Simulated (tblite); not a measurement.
Molecular dynamics of C5H5NOS

C5H5NOS, SMILES CC(=O)c1nccs1, computed with GFN2-xTB Langevin dynamics, gas phase (tblite 0.8.0).

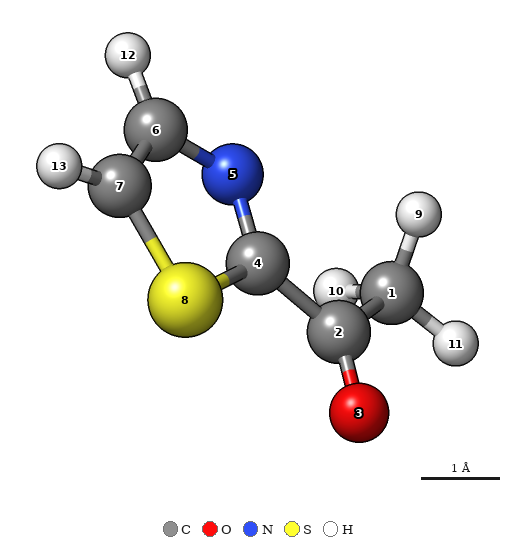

Figure 1. The structure as given in the input (ball-and-stick view, seen at a tilt; atoms are numbered from 1 in the order of the input). Bond lengths as drawn: C–C 1.37 to 1.50 Å, C–H 1.07 to 1.09 Å, C–N 1.29 to 1.34 Å, C–O 1.21 Å and C–S 1.71 to 1.75 Å.

### Input
```
{"job": {"dt": 1.5, "steps": 8000, "equilibration": 400, "friction": 0.005, "h_mass": 4.0, "temperature": 100, "xc": "GFN2-xTB", "basis": "xTB", "kind": "md"}, "charge": 0, "multiplicity": 1}
C     -2.230399     0.413926    -0.340895
C     -1.279686    -0.740044    -0.486065
O     -1.613446    -1.867188    -0.772061
C      0.125832    -0.398221    -0.241881
N      0.583830     0.781746     0.029533
C      1.913345     0.779852     0.198735
C      2.512429    -0.441153     0.055538
S      1.356149    -1.644836    -0.310740
H     -1.888842     1.249570    -0.945710
H     -2.233324     0.740238     0.696993
H     -3.230896     0.110075    -0.635234
H      2.415587     1.702279     0.427733
H      3.551870    -0.684298     0.145184
```

The first line tells a small driver script what to run in tblite; the rest is the geometry in Å.

Run on 1 CPU thread, shared host.

Run as:
```bash
OMP_NUM_THREADS=1 python <driver script> task.json out
```

### Output
```
t/fs     T/K   E - E0/eV
     0.0    127.9    -0.0000
   525.0     79.4     0.1556
  1050.0    108.0     0.1529
  1575.0     94.3     0.1499
  2100.0    110.9     0.1680
  2625.0    119.7     0.1612
  3150.0    104.7     0.1067
  3675.0    146.6     0.2090
  4200.0     68.1     0.1637
  4725.0     82.5     0.1962
  5250.0    112.9     0.1874
  5775.0     85.3     0.0811
  6300.0     90.4     0.1551
  6825.0    119.4     0.1249
  7350.0     92.4     0.1433
  7875.0     77.8     0.1178
  8400.0     90.6     0.1431
  8925.0    108.6     0.1209
  9450.0     80.2     0.1621
  9975.0     86.8     0.1637
 10500.0    112.2     0.1218
 11025.0     60.5     0.0821
 11550.0     76.1     0.1996
 12075.0     72.3     0.1258
 12600.0    154.9     0.1744
```

### Trajectory as extended XYZ (Å, eV, eV/Å), 8 of the 25 frames kept, from step=0 to step=8400
```
13
Properties=species:S:1:pos:R:3:forces:R:3 step=0 time_fs=0.0 energy=-638.58948 temperature=127.9
C    -2.2304    0.4139   -0.3409    0.0010   0.0000   0.0000
C    -1.2797   -0.7400   -0.4861    0.0010   0.0010  -0.0010
O    -1.6134   -1.8672   -0.7721   -0.0020  -0.0010   0.0010
C     0.1258   -0.3982   -0.2419    0.0000   0.0000   0.0000
N     0.5838    0.7817    0.0295    0.0000   0.0000   0.0010
C     1.9133    0.7799    0.1987    0.0000   0.0000   0.0000
C     2.5124   -0.4412    0.0555    0.0000   0.0000  -0.0010
S     1.3561   -1.6448   -0.3107    0.0010   0.0000  -0.0020
H    -1.8888    1.2496   -0.9457    0.0000  -0.0020  -0.0020
H    -2.2333    0.7402    0.6970    0.0000   0.0020   0.0000
H    -3.2309    0.1101   -0.6352    0.0000   0.0000   0.0010
H     2.4156    1.7023    0.4277   -0.0010   0.0000   0.0020
H     3.5519   -0.6843    0.1452   -0.0010   0.0000  -0.0010
13
Properties=species:S:1:pos:R:3:forces:R:3 step=1050 time_fs=1575.0 energy=-638.43956 temperature=94.3
C    -2.4631    1.0288    0.4232   -0.9010  -0.2050  -1.7710
C    -1.5662   -0.1730    0.2589    0.3280   0.9220   0.3500
O    -1.8941   -1.3290    0.1946   -0.3320  -0.1410  -0.1400
C    -0.1506    0.2116    0.2233    0.8450   0.1140   0.3330
N     0.4205    1.2952    0.6888   -0.6130  -0.7880  -0.3030
C     1.7545    1.2278    0.6389   -0.3240  -0.3140  -0.4030
C     2.2583    0.0668    0.0875    0.0600   0.9720   0.4640
S     1.0227   -1.0001   -0.3065   -0.6440  -0.2740  -0.1970
H    -2.4755    1.5862   -0.5656    0.0190  -0.6460   0.9810
H    -2.1238    1.7204    1.1458    0.5970   0.4620   0.7190
H    -3.4903    0.7378    0.6556    0.1590  -0.0930  -0.0980
H     2.2751    2.0862    0.9938    0.4370   0.1380   0.0600
H     3.2776   -0.1587   -0.1019    0.3680  -0.1460   0.0030
13
Properties=species:S:1:pos:R:3:forces:R:3 step=2450 time_fs=3675.0 energy=-638.38046 temperature=146.6
C    -0.9219    1.6950   -0.7403    0.4530  -0.4390   0.6710
C    -0.6997    0.6956    0.3735    0.8950  -0.0200   0.0460
O    -1.5690    0.3428    1.1327   -0.1670  -0.0950  -0.0230
C     0.7038    0.2136    0.6291   -0.5560  -0.0890  -0.8430
N     1.7595    0.3276   -0.1257   -0.3730   0.4380   0.5550
C     2.8050   -0.3489    0.3906   -0.0090   0.2060  -1.1200
C     2.5275   -1.0872    1.4793   -1.0090   0.0910   0.4060
S     0.8949   -0.8777    1.9811    0.2260   0.0890  -0.0770
H    -0.4170    1.4255   -1.6680   -0.3930  -0.2220   0.0820
H    -0.3603    2.5538   -0.3729   -0.3870   0.4020  -0.1150
H    -2.0061    1.8521   -0.8031    0.5710   0.1900  -0.2930
H     3.7460   -0.3455   -0.1361   -0.0730   0.1020   0.0410
H     3.1285   -1.7737    1.9783    0.8230  -0.6530   0.6720
13
Properties=species:S:1:pos:R:3:forces:R:3 step=3500 time_fs=5250.0 energy=-638.40211 temperature=112.9
C     0.5219    2.1472   -1.0896   -0.7980  -0.1880  -0.6410
C    -0.0882    1.2903    0.0349    0.0250   1.5230  -1.2010
O    -1.2493    1.4038    0.3574    0.1580  -0.3550   0.2530
C     0.8663    0.4172    0.6770   -0.2690  -0.6580   0.1780
N     2.0436    0.0582    0.2646   -0.1800  -0.2760   0.9060
C     2.5823   -0.8681    1.0851   -0.7480   0.0270   0.3020
C     1.7470   -1.2664    2.1424    1.9830  -0.3990  -0.5390
S     0.2895   -0.4430    2.1217   -0.2680   0.3780  -0.2610
H     1.4507    2.5595   -0.7528    0.4720   0.1460   0.1350
H    -0.1454    2.9816   -1.4328    0.3820  -0.9070   0.5440
H     0.7287    1.5084   -1.9725   -0.0960   0.2680   0.5770
H     3.5790   -1.2223    0.8532   -0.3150  -0.0310   0.2160
H     2.0358   -1.9891    2.9120   -0.3450   0.4720  -0.4690
13
Properties=species:S:1:pos:R:3:forces:R:3 step=4900 time_fs=7350.0 energy=-638.44622 temperature=92.4
C     1.5358    1.1514   -1.6379   -0.3460  -0.1130   0.1990
C     0.6206    0.6012   -0.5782   -0.9710   0.1650  -0.1970
O    -0.5799    0.8055   -0.5136    0.4040   0.1290  -0.3240
C     1.2303   -0.1975    0.4662   -0.0680  -0.3670   0.7330
N     2.4564   -0.5547    0.6027    0.5210   0.3210   0.2810
C     2.7154   -1.1085    1.8057    1.1310  -0.0970  -0.6960
C     1.6454   -1.2418    2.6328   -0.3750  -0.3370  -0.3060
S     0.2235   -0.6588    1.8556    0.2090   0.1550   0.0270
H     2.0515    2.0145   -1.2469    0.0660   0.3080   0.1440
H     1.0096    1.4182   -2.5441   -0.2890   0.1320   0.0200
H     2.2707    0.4158   -1.8656    0.6240  -0.5680  -0.1410
H     3.7764   -1.3667    1.9657   -0.9190   0.0200   0.1770
H     1.5889   -1.7831    3.5566    0.0130   0.2520   0.0850
13
Properties=species:S:1:pos:R:3:forces:R:3 step=5950 time_fs=8925.0 energy=-638.46854 temperature=108.6
C     2.0952    0.1254    0.4070    0.4650   0.0330   0.1290
C     0.8941   -0.4790    1.0367   -1.7380   0.0900  -0.5110
O    -0.2180    0.0481    1.0263    1.2640  -0.4720   0.2320
C     1.0343   -1.8674    1.5032   -0.6450   0.4830   0.3490
N     2.1146   -2.5013    1.7618    0.2120  -0.8750   0.4090
C     1.8622   -3.7517    2.2516    0.6810   0.7950  -0.8900
C     0.5495   -4.0696    2.3365   -0.0900   0.1420  -0.1470
S    -0.4501   -2.7700    1.8686    0.1860   0.2690  -0.1350
H     2.9478    0.0703    1.0794   -0.0020   0.0580   0.0890
H     1.9028    1.1492    0.1050   -0.0300   0.0330   0.0250
H     2.3597   -0.4743   -0.4590   -0.0220  -0.0280  -0.1510
H     2.6999   -4.4093    2.3776    0.0180  -0.0430   0.2690
H     0.1427   -5.0151    2.5682   -0.3010  -0.4870   0.3330
13
Properties=species:S:1:pos:R:3:forces:R:3 step=7350 time_fs=11025.0 energy=-638.50738 temperature=60.5
C     1.3739   -0.9769   -0.4350   -0.1480   0.3870   0.6580
C    -0.0490   -1.4594   -0.5048   -0.1270  -0.2280   0.3460
O    -0.9808   -0.8857   -1.0181    0.1860   0.1290  -0.0510
C    -0.2301   -2.7591    0.1586    0.1020  -0.8140  -0.0290
N     0.7406   -3.5132    0.5924   -0.1650   0.2720  -0.2100
C     0.3161   -4.6930    1.0605   -0.4280   0.0200   0.3220
C    -1.0401   -4.8602    1.0322   -0.2430   0.2340  -0.2880
S    -1.8336   -3.5291    0.2832    0.7450   0.0630   0.3120
H     1.6725   -0.8637    0.6253   -0.1650  -0.2450  -0.5180
H     1.4772   -0.0071   -0.9025   -0.0250   0.0910  -0.2510
H     2.0138   -1.7104   -0.8980    0.2040  -0.1220  -0.0600
H     0.9559   -5.4496    1.4895    0.2470   0.3620  -0.1640
H    -1.5859   -5.6908    1.4193   -0.1820  -0.1480  -0.0660
13
Properties=species:S:1:pos:R:3:forces:R:3 step=8400 time_fs=12600.0 energy=-638.41507 temperature=154.9
C     1.1228    0.2892    0.4242    0.4060   0.5620   0.3660
C    -0.1341   -0.4404    0.0039    0.8050   0.7270   0.1910
O    -1.0060    0.0695   -0.6657    0.1350  -0.6280   0.3070
C    -0.0651   -1.8110    0.4868   -0.9640  -0.0670  -0.8100
N     0.7839   -2.3035    1.3174    0.2130   0.4120   0.1820
C     0.5748   -3.5944    1.5190   -0.5740  -0.3330  -0.0070
C    -0.4722   -4.1672    0.8440    0.4220   0.1660  -0.1060
S    -1.2071   -2.9826   -0.1440   -0.3230  -0.3590  -0.0380
H     1.5099   -0.0383    1.4107   -0.2480  -0.0930  -0.7980
H     0.9279    1.3592    0.5003   -0.0440   0.0020  -0.1950
H     1.8889    0.1431   -0.3564   -0.2820  -0.0410   0.4270
H     1.1346   -4.0957    2.2489    0.7650  -0.5380   0.6310
H    -0.7009   -5.2158    0.8736   -0.3110   0.1910  -0.1500
```

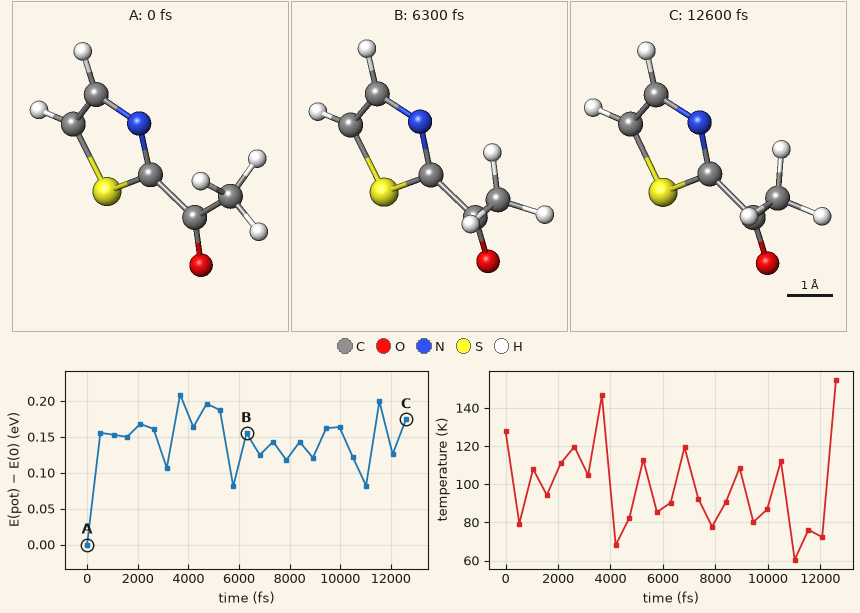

Figure 2. Frames of the molecular dynamics (ball-and-stick, seen at a tilt) above the curves, on which the letters mark them. The trajectory kept here has 25 frames over 12600 fs. The temperature starts at 128 K, ranges from 60 to 155 K and averages 94 K over the second half. The potential energy ends 0.174 eV above its first value. After an unweighted best fit of the last frame on the first, the root-mean-square displacement is 0.65 Å, and H11 has moved furthest (1.38 Å).

### Key numbers

- outcome: finished
- mean temperature over the second half: 94 K
- trajectory: 25 frames kept, 12600 fs
- wall time: 35 s
- peak memory: 0.33 GiB

Hardware used: one thread of Intel Xeon 6985P-C. The machine was shared with other jobs.
